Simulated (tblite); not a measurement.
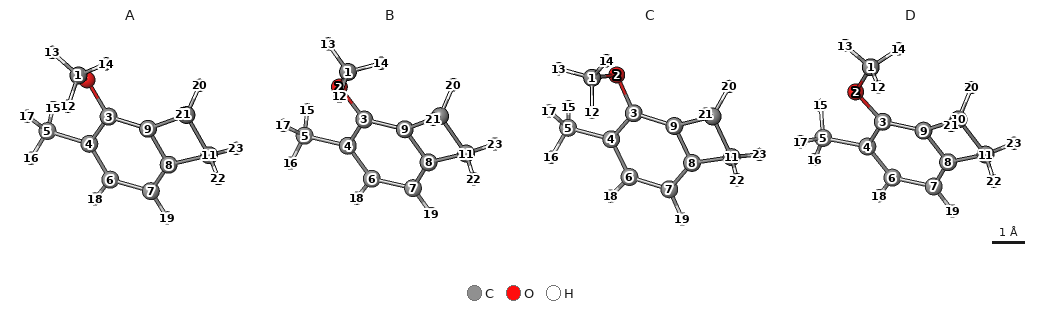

4 geometries from one relaxation of C$_{10}$H$_{12}$O, in shuffled order. The picture is a ball-and-stick view, seen from a free direction.

The calculation used tblite, GFN2-xTB geometry optimisation, gas phase. 

**Put them in the order of the run, from the start to the converged end.**

C, A, B, D. They are steps 0, 38, 69, 164, at +17.1 kcal/mol, +4.78 kcal/mol, +1.37 kcal/mol relative to the last. The atom that moves furthest after the best rigid fit is H14 (1.53 Å). Largest moves by element: H 1.53 Å, O 0.87 Å, C 0.68 Å. Some distances before and after: C10–C11 1.485 → 1.553 Å, C8–C9 1.353 → 1.396 Å, C5–H17 1.130 → 1.089 Å, C8–C11 1.468 → 1.506 Å. Among the angles between lasting bonds that change: O2–C3–C9 119.8° → 127.4°, O2–C1–H13 111.0° → 106.1°, O2–C3–C4 121.2° → 116.5°. Among other motions, torsion angles change about O2–C3 by about 90°, C1–O2 by about 60°, C4–C5 by about 25°. Over 164 geometry steps the energy falls by 17.1 kcal/mol.

The GFN2-xTB geometry optimisation behind this (23 atoms in its input) needed 1.5 s of wall time on one thread of Arm Neoverse V1, with a peak memory of 0.18 GiB. The host was shared with other jobs.
